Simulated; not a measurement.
# Atoms in AlGaN₂

AlGaN₂, trigonal, space group R3̄m (No. 166), with a = 2.924 Å and c = 14.326 Å. This is the relaxed structure, by PBEsol.

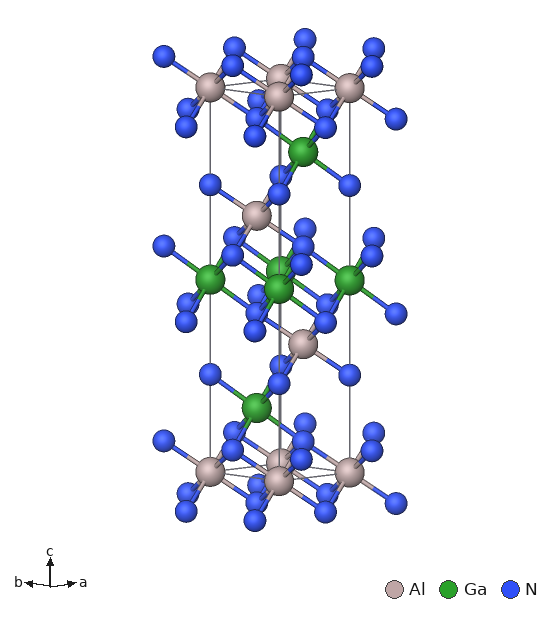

Thin lines mark the conventional cell. Atoms beyond the cell are drawn where they complete the neighbours of those inside.

**By how many N atoms is Al surrounded, and in which shape?** Six N, at the corners of an octahedron, 2.04 Å away.

**How many N atoms surround each Ga, and how are they arranged?** Six N, at the corners of an octahedron, 2.10 Å away.

This arrangement was built for the calculation; it isn't taken from a measured crystal.

Cost of the run (cell relaxation, PBEsol, AlGaN2, 4 atoms, k-mesh 9×9×9, cutoff 420 eV): 1.7 s of wall time on 4 threads of Arm Neoverse V2, shared host.
